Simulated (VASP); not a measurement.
**Run report: Ge13Si3, geometry relaxation (part 1 of 6)**

Ge13Si3 (Cm, 16 atoms in the cell), computed with Kohn-Sham DFT of a periodic cell, PBEsol, VASP PAW PBE potentials, recommended (VASP 6.6.1).

The structure was built on a prototype by a generator; it need not be a known phase. The run did not end well.

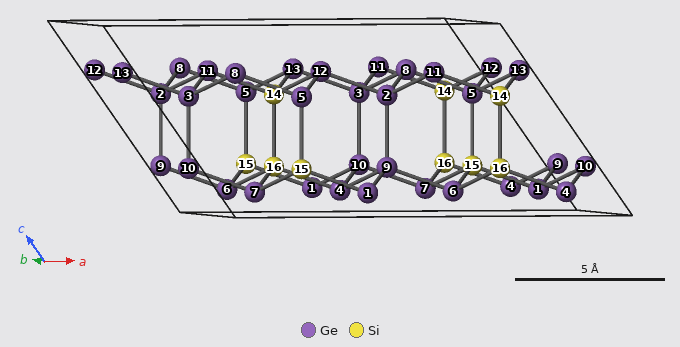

**Figure 1.** The input geometry (ball-and-stick view of the cell 2 times as large as that of the calculation, set on its symmetry axes, seen at an oblique angle; atoms are numbered from 1 in the order of the input). An atom can appear more than once, as a periodic image. Near neighbours in the periodic cell (some may lie outside the picture): Ge has 3 Ge at 2.43 Å and 1 Si at 2.43 Å; Ge has 4 Ge at 2.43 Å; Ge has 2 Ge at 2.43 Å and 2 Si at 2.43 Å; Si has 3 Ge at 2.43 Å and 1 Si at 2.43 Å; Si has 4 Ge at 2.43 Å.

INCAR:
```
SYSTEM = Si3Ge13
ALGO = Normal
EDIFF = 1E-6
EDIFFG = -0.01
ENCUT = 600
GGA = PS
IBRION = 2
ISIF = 3
ISMEAR = 0
LASPH = .True.
LCHARG = .False.
LREAL = .False.
LUSENCCL = .False.
LWAVE = .False.
NELM = 80
NSW = 90
PREC = Accurate
SIGMA = 0.03
```

KPOINTS:
```
k-points
0
Gamma
  6 6 6
  0 0 0
```

POSCAR:
```
Si3Ge13
1.0
    0.0000000000      5.6145637500      5.6145637500
    5.6145637500      0.0000000000      5.6145637500
    5.6145637500      5.6145637500      0.0000000000
Ge Si
13 3
Direct
    0.3750000000      0.3750000000      0.3750000000
    0.3750000000      0.3750000000      0.8750000000
    0.3750000000      0.8750000000      0.3750000000
    0.3750000000      0.8750000000      0.8750000000
    0.8750000000      0.3750000000      0.3750000000
    0.8750000000      0.3750000000      0.8750000000
    0.8750000000      0.8750000000      0.3750000000
    0.2500000000      0.2500000000      0.2500000000
    0.2500000000      0.2500000000      0.7500000000
    0.2500000000      0.7500000000      0.2500000000
    0.2500000000      0.7500000000      0.7500000000
    0.7500000000      0.2500000000      0.7500000000
    0.7500000000      0.7500000000      0.2500000000
    0.8750000000      0.8750000000      0.8750000000
    0.7500000000      0.2500000000      0.2500000000
    0.7500000000      0.7500000000      0.7500000000
```

Hardware: 1 × NVIDIA H100 80GB, 1 thread of AMD EPYC (Zen 3), 1656 GiB of memory available, shared host.

Launched with:
```bash
cat potpaw_PBE.64/Ge_d/POTCAR potpaw_PBE.64/Si/POTCAR > POTCAR
mpirun -np 1 vasp_std > vasp.out
```

OSZICAR:
```
N       E                     dE             d eps       ncg     rms          rms(c)
DAV:   1     0.305077640052E+04    0.30508E+04   -0.86798E+04 19224   0.470E+03
DAV:   2     0.614886016546E+03   -0.24359E+04   -0.23430E+04 15776   0.130E+03
DAV:   3     0.122848117837E+02   -0.60260E+03   -0.57586E+03 15880   0.311E+02
DAV:   4    -0.770582874925E+02   -0.89343E+02   -0.84750E+02 17936   0.119E+02
DAV:   5    -0.823818297759E+02   -0.53235E+01   -0.52389E+01 18080   0.306E+01    0.105E+01
DAV:   6    -0.816325595423E+02    0.74927E+00   -0.19388E+00 17892   0.523E+00    0.568E+00
DAV:   7    -0.812190352673E+02    0.41352E+00   -0.57947E-01 17592   0.424E+00    0.615E-01
DAV:   8    -0.812278920444E+02   -0.88568E-02   -0.84687E-02 19280   0.469E+00    0.342E-01
DAV:   9    -0.812303403339E+02   -0.24483E-02   -0.11642E-02 25340   0.165E+00    0.171E-01
DAV:  10    -0.812310786872E+02   -0.73835E-03   -0.32225E-03 17932   0.487E-01    0.447E-02
DAV:  11    -0.812311369592E+02   -0.58272E-04   -0.59127E-04 19268   0.558E-01    0.220E-02
DAV:  12    -0.812311602471E+02   -0.23288E-04   -0.15278E-04 26868   0.211E-01    0.774E-03
DAV:  13    -0.812311678520E+02   -0.76049E-05   -0.69309E-05 17916   0.701E-02    0.468E-03
DAV:  14    -0.812311688844E+02   -0.10325E-05   -0.15138E-05 14920   0.873E-02    0.212E-03
DAV:  15    -0.812311694711E+02   -0.58671E-06   -0.61039E-06 14420   0.202E-02
   1 F= -.81231169E+02 E0= -.81231169E+02  d E =-.812312E+02
       N       E                     dE             d eps       ncg     rms          rms(c)
DAV:   1    -0.813427419463E+02   -0.11157E+00   -0.16843E+01 22864   0.184E+01    0.172E+00
DAV:   2    -0.813065712272E+02    0.36171E-01   -0.33967E-01 19636   0.451E+00    0.917E-01
DAV:   3    -0.812885010414E+02    0.18070E-01   -0.92509E-02 20224   0.434E+00    0.245E-01
DAV:   4    -0.812877865213E+02    0.71452E-03   -0.15885E-02 16712   0.335E+00    0.131E-01
DAV:   5    -0.812877778214E+02    0.86999E-05   -0.64424E-03 21488   0.611E-01    0.786E-02
DAV:   6    -0.812876296768E+02    0.14814E-03   -0.10738E-03 20080   0.642E-01    0.227E-02
DAV:   7    -0.812876367813E+02   -0.71045E-05   -0.24511E-04 16796   0.298E-01    0.868E-03
DAV:   8    -0.812876397028E+02   -0.29215E-05   -0.85190E-05 21288   0.120E-01    0.671E-03
DAV:   9    -0.812876400878E+02   -0.38497E-06   -0.15976E-05 16368   0.487E-02    0.195E-03
DAV:  10    -0.812876402261E+02   -0.13827E-06   -0.42599E-06 14092   0.297E-02
   2 F= -.81287640E+02 E0= -.81287640E+02  d E =-.564708E-01
       N       E                     dE             d eps       ncg     rms          rms(c)
DAV:   1    -0.812996023824E+02   -0.11962E-01   -0.25028E+00 21656   0.685E+00    0.677E-01
DAV:   2    -0.812952328885E+02    0.43695E-02   -0.62478E-02 19456   0.176E+00    0.351E-01
DAV:   3    -0.812925081057E+02    0.27248E-02   -0.12440E-02 20224   0.144E+00    0.957E-02
DAV:   4    -0.812924010507E+02    0.10706E-03   -0.21410E-03 16760   0.121E+00    0.518E-02
DAV:   5    -0.812923926884E+02    0.83623E-05   -0.80340E-04 24224   0.252E-01    0.300E-02
DAV:   6    -0.812923761800E+02    0.16508E-04   -0.14160E-04 19692   0.203E-01    0.793E-03
DAV:   7    -0.812923771993E+02   -0.10193E-05   -0.30558E-05 16952   0.909E-02    0.293E-03
DAV:   8    -0.812923775530E+02   -0.35371E-06   -0.76334E-06 14680   0.479E-02
   3 F= -.81292378E+02 E0= -.81292377E+02  d E =-.612081E-01
       N       E                     dE             d eps       ncg     rms          rms(c)
DAV:   1    -0.813611494754E+02   -0.68772E-01   -0.11964E+00 20248   0.877E+00    0.159E+00
DAV:   2    -0.813123143224E+02    0.48835E-01   -0.13531E-01 19840   0.287E+00    0.799E-01
DAV:   3    -0.812954623577E+02    0.16852E-01   -0.37611E-02 20068   0.173E+00    0.202E-01
DAV:   4    -0.812948251031E+02    0.63725E-03   -0.59948E-03 17560   0.165E+00    0.115E-01
DAV:   5    -0.812945942715E+02    0.23083E-03   -0.15565E-03 23672   0.728E-01    0.422E-02
DAV:   6    -0.812946624450E+02   -0.68173E-04   -0.81811E-04 16732   0.282E-01    0.192E-02
DAV:   7    -0.812946610990E+02    0.13460E-05   -0.11299E-04 20648   0.211E-01    0.957E-03
DAV:   8    -0.812946597589E+02    0.13401E-05   -0.20595E-05 23824   0.925E-02    0.431E-03
DAV:   9    -0.812946590974E+02    0.66151E-06   -0.60400E-06 15648   0.327E-02
   4 F= -.81294659E+02 E0= -.81294659E+02  d E =-.228154E-02
       N       E                     dE             d eps       ncg     rms          rms(c)
DAV:   1    -0.812954419206E+02   -0.78216E-03   -0.12715E-02 20224   0.916E-01    0.162E-01
DAV:   2    -0.812949328715E+02    0.50905E-03   -0.14143E-03 19780   0.300E-01    0.820E-02
DAV:   3    -0.812947524142E+02    0.18046E-03   -0.40097E-04 20072   0.241E-01    0.213E-02
DAV:   4    -0.812947472006E+02    0.52136E-05   -0.92660E-05 17440   0.214E-01    0.127E-02
DAV:   5    -0.812947419314E+02    0.52692E-05   -0.22269E-05 23004   0.717E-02    0.498E-03
DAV:   6    -0.812947413116E+02    0.61985E-06   -0.71396E-06 14928   0.216E-02
   5 F= -.81294741E+02 E0= -.81294741E+02  d E =-.236376E-02
       N       E                     dE             d eps       ncg     rms          rms(c)
DAV:   1    -0.812970893574E+02   -0.23474E-02   -0.43283E-02 20232   0.169E+00    0.300E-01
DAV:   2    -0.812953503560E+02    0.17390E-02   -0.48773E-03 19792   0.542E-01    0.151E-01
DAV:   3    -0.812947432846E+02    0.60707E-03   -0.13679E-03 20060   0.324E-01    0.377E-02
DAV:   4    -0.812947143438E+02    0.28941E-04   -0.20937E-04 17584   0.302E-01    0.213E-02
DAV:   5    -0.812947016810E+02    0.12663E-04   -0.56736E-05 23128   0.138E-01    0.787E-03
DAV:   6    -0.812947028008E+02   -0.11199E-05   -0.28472E-05 16144   0.563E-02    0.358E-03
DAV:   7    -0.812947025346E+02    0.26621E-06   -0.37649E-06 12836   0.420E-02
   6 F= -.81294703E+02 E0= -.81294702E+02  d E =-.232498E-02
       N       E                     dE             d eps       ncg     rms          rms(c)
DAV:   1    -0.812947559785E+02   -0.53178E-04   -0.39666E-02 19392   0.778E-01    0.417E-02
DAV:   2    -0.812947999269E+02   -0.43948E-04   -0.86179E-04 19444   0.156E-01    0.232E-02
DAV:   3    -0.812947863359E+02    0.13591E-04   -0.44096E-05 26864   0.149E-01    0.787E-03
DAV:   4    -0.812947874622E+02   -0.11263E-05   -0.30847E-05 16868   0.603E-02    0.449E-03
DAV:   5    -0.812947868585E+02    0.60373E-06   -0.42623E-06 14188   0.382E-02
   7 F= -.81294787E+02 E0= -.81294787E+02  d E =-.843238E-04
       N       E                     dE             d eps       ncg     rms          rms(c)
DAV:   1    -0.812947847325E+02    0.27297E-05   -0.21121E-04 19492   0.609E-02    0.274E-03
DAV:   2    -0.812947853284E+02   -0.59595E-06   -0.70259E-06 14240   0.175E-02
   8 F= -.81294785E+02 E0= -.81294785E+02  d E =-.827938E-04
       N       E                     dE             d eps       ncg     rms          rms(c)
DAV:   1    -0.812949652953E+02   -0.18056E-03   -0.86680E-03 24808   0.508E-01    0.744E-02
DAV:   2    -0.812948597446E+02    0.10555E-03   -0.30054E-04 19756   0.131E-01    0.380E-02
DAV:   3    -0.812948204703E+02    0.39274E-04   -0.74641E-05 20208   0.138E-01    0.100E-02
DAV:   4    -0.812948216409E+02   -0.11707E-05   -0.26278E-05 16600   0.106E-01    0.604E-03
DAV:   5    -0.812948223167E+02   -0.67579E-06   -0.59598E-06 14872   0.333E-02
```

Parts of OUTCAR:
```
SYSTEM = Si3Ge13
   EDIFF = 1E-6
   EDIFFG = -0.01
   ENCUT = 600
   GGA = PS
   IBRION = 2
   ISIF = 3
   ISMEAR = 0
   LASPH = .True.
   LREAL = .False.
   NELM = 80
   NSW = 90
   PREC = Accurate

 ion  position               nearest neighbor table
   1  0.375  0.375  0.375-   9 2.43  10 2.43  15 2.43   8 2.43
   2  0.375  0.375  0.875-   8 2.43  11 2.43  12 2.43   9 2.43
   3  0.375  0.875  0.375-   8 2.43  11 2.43  13 2.43  10 2.43
   4  0.375  0.875  0.875-   9 2.43  10 2.43  16 2.43  11 2.43
   5  0.875  0.375  0.375-   8 2.43  12 2.43  13 2.43  15 2.43
   6  0.875  0.375  0.875-   9 2.43  15 2.43  16 2.43  12 2.43
   7  0.875  0.875  0.375-  10 2.43  15 2.43  16 2.43  13 2.43
   8  0.250  0.250  0.250-   2 2.43   3 2.43   5 2.43   1 2.43
   9  0.250  0.250  0.750-   1 2.43   4 2.43   6 2.43   2 2.43
  10  0.250  0.750  0.250-   1 2.43   4 2.43   7 2.43   3 2.43
  11  0.250  0.750  0.750-   2 2.43   3 2.43  14 2.43   4 2.43
  12  0.750  0.250  0.750-   2 2.43   5 2.43  14 2.43   6 2.43
  13  0.750  0.750  0.250-   3 2.43   5 2.43  14 2.43   7 2.43
  14  0.875  0.875  0.875-  11 2.43  12 2.43  13 2.43  16 2.43
  15  0.750  0.250  0.250-   1 2.43   6 2.43   7 2.43   5 2.43
  16  0.750  0.750  0.750-   4 2.43   6 2.43   7 2.43  14 2.43

  LATTYP: Found a face centered cubic cell.
 ALAT       =    11.2291275000

  Lattice vectors:

 A1 = (   0.0000000000,   5.6145637500,   5.6145637500)
 A2 = (   5.6145637500,   0.0000000000,   5.6145637500)
 A3 = (   5.6145637500,   5.6145637500,   0.0000000000)

Analysis of symmetry for initial positions (statically):
=====================================================================
 Subroutine PRICEL returns:
 Original cell was already a primitive cell.

 Routine SETGRP: Setting up the symmetry group for a
 face centered cubic supercell.

 Subroutine GETGRP returns: Found  2 space group operations
 (whereof  2 operations were pure point group operations)
 out of a pool of 48 trial point group operations.

The static configuration has the point symmetry C_1h.

Analysis of symmetry for dynamics (positions and initial velocities):
=====================================================================
 Subroutine PRICEL returns:
 Original cell was already a primitive cell.

 Routine SETGRP: Setting up the symmetry group for a
 face centered cubic supercell.

 Subroutine GETGRP returns: Found  2 space group operations
 (whereof  2 operations were pure point group operations)
 out of a pool of 48 trial point group operations.

The dynamic configuration has the point symmetry C_1h.

 Subroutine INISYM returns: Found  2 space group operations
 (whereof  2 operations are pure point group operations),
 and found     1 'primitive' translations

----------------------------------------------------------------------------------------

                                     Primitive cell

  volume of cell :     353.9794

  direct lattice vectors                    reciprocal lattice vectors
     0.000000000  5.614563750  5.614563750    -0.089054114  0.089054114  0.089054114
     5.614563750  0.000000000  5.614563750     0.089054114 -0.089054114  0.089054114
     5.614563750  5.614563750  0.000000000     0.089054114  0.089054114 -0.089054114

  length of vectors
     7.940192202  7.940192202  7.940192202     0.154246250  0.154246250  0.154246250

  position of ions in fractional coordinates (direct lattice)
     0.375000000  0.375000000  0.375000000
     0.375000000  0.375000000  0.875000000
     0.375000000  0.875000000  0.375000000
     0.375000000  0.875000000  0.875000000
     0.875000000  0.375000000  0.375000000
     0.875000000  0.375000000  0.875000000
     0.875000000  0.875000000  0.375000000
     0.250000000  0.250000000  0.250000000
     0.250000000  0.250000000  0.750000000
     0.250000000  0.750000000  0.250000000
     0.250000000  0.750000000  0.750000000
     0.750000000  0.250000000  0.750000000
     0.750000000  0.750000000  0.250000000
     0.875000000  0.875000000  0.875000000
     0.750000000  0.250000000  0.250000000
     0.750000000  0.750000000  0.750000000

  ion indices of the primitive-cell ions
   primitive index   ion index
                 1           1
                 2           2
                 3           3
                 4           4
                 5           5
                 6           6
                 7           7
                 8           8
                 9           9
                10          10
                11          11
                12          12
                13          13
                14          14
                15          15
                16          16

----------------------------------------------------------------------------------------

 KPOINTS: k-points

Automatic generation of k-mesh.
 Grid dimensions read from file:
 generate k-points for:    6    6    6

 Generating k-lattice:

  Cartesian coordinates                     Fractional coordinates (reciprocal lattice)
    -0.014842352  0.014842352  0.014842352     0.166666667  0.000000000  0.000000000
     0.014842352 -0.014842352  0.014842352     0.000000000  0.166666667  0.000000000
     0.014842352  0.014842352 -0.014842352     0.000000000  0.000000000  0.166666667

  Length of vectors
     0.025707708  0.025707708  0.025707708

  Shift w.r.t. Gamma in fractional coordinates (k-lattice)
     0.000000000  0.000000000  0.000000000

 Subroutine IBZKPT returns following result:
 ===========================================

 Found     68 irreducible k-points:

 Following reciprocal coordinates:
            Coordinates               Weight
  0.000000  0.000000  0.000000      1.000000
  0.166667  0.000000  0.000000      2.000000
  0.000000  0.166667  0.000000      4.000000
  0.166667  0.166667  0.166667      2.000000
  0.333333  0.000000  0.000000      2.000000
  0.000000  0.333333  0.000000      4.000000
  0.333333  0.333333  0.333333      2.000000
  0.500000  0.000000  0.000000      1.000000
  0.000000  0.500000  0.000000      2.000000
  0.500000  0.500000  0.500000      1.000000
  0.166667  0.166667  0.000000      4.000000
  0.000000  0.166667  0.166667      2.000000
  0.333333  0.166667  0.000000      4.000000
  0.000000  0.333333  0.166667      4.000000
  0.166667  0.000000  0.333333      4.000000
  0.166667  0.166667 -0.166667      4.000000
  0.333333  0.166667  0.333333      4.000000
  0.166667 -0.166667 -0.166667      2.000000
  0.166667  0.333333  0.333333      2.000000
  0.500000  0.166667  0.000000      4.000000
  0.000000  0.500000  0.166667      4.000000
  0.166667  0.000000  0.500000      4.000000
  0.166667  0.166667 -0.333333      4.000000
  0.500000  0.333333  0.500000      4.000000
 [... further k-points ...]
```

Cost: the PBEsol cell relaxation behind this (16 atoms in its input) was stopped at its time limit after 2.5 h of wall time on one NVIDIA H100 GPU, with one MPI rank of AMD EPYC 7R13 (Zen 3). The machine and GPU were shared with other jobs.
